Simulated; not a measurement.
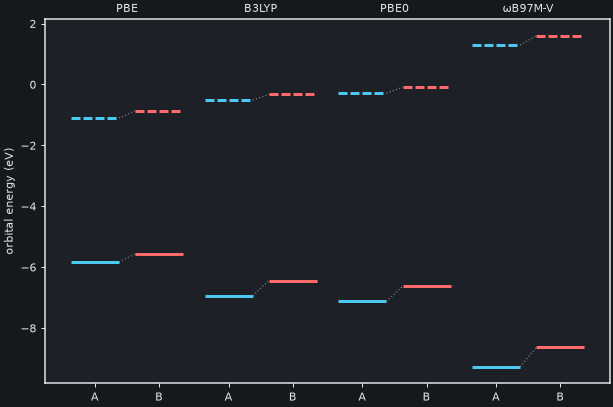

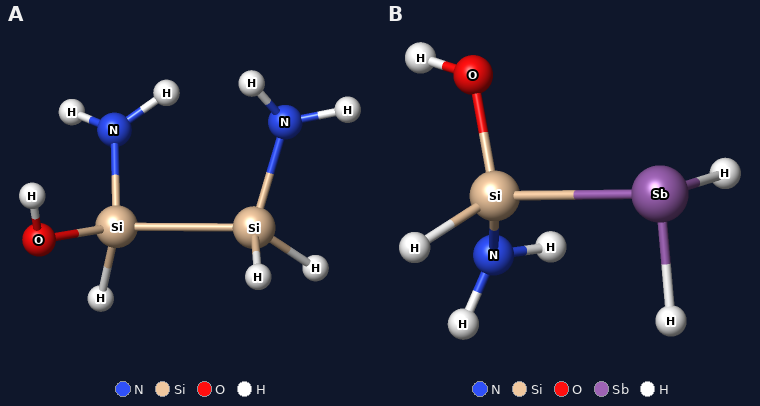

One change: A, Si₂N₂H₈O (SMILES N[SiH2][Si@H](N)O), becomes B, SiSbNH₆O (SMILES N[Si@H](O)[SbH2]). SiNH₄ (bound through Si) on Si is replaced by SbH₂. HOMO (solid) and LUMO (dashed) computed in def2-TZVPP at PBE0-D4/def2-TZVP geometries, both minima by their frequencies, gas phase. Empty levels above zero depend strongly on the basis.

> What does the change do to HOMO and LUMO?

PBE: the HOMO rises by 0.27 eV, the LUMO rises by 0.23 eV, and the separation goes from 4.74 to 4.70 eV. B3LYP: the HOMO rises by 0.49 eV, the LUMO rises by 0.19 eV, and the separation goes from 6.42 to 6.12 eV. PBE0: the HOMO rises by 0.50 eV, the LUMO rises by 0.19 eV, and the separation goes from 6.84 to 6.53 eV. ωB97M-V: the HOMO rises by 0.63 eV, the LUMO rises by 0.30 eV, and the separation goes from 10.56 to 10.23 eV.

> Do the functionals agree on the effect?

They agree on the direction for both levels; the HOMO shift lies between 0.27 and 0.63 eV and the LUMO shift between 0.19 and 0.30 eV, while the separations themselves differ by up to 5.8 eV between functionals.

Caveats: core potentials past krypton; spin-orbit coupling is left out, and with Sb it can shift these values; one conformer of each flexible molecule.
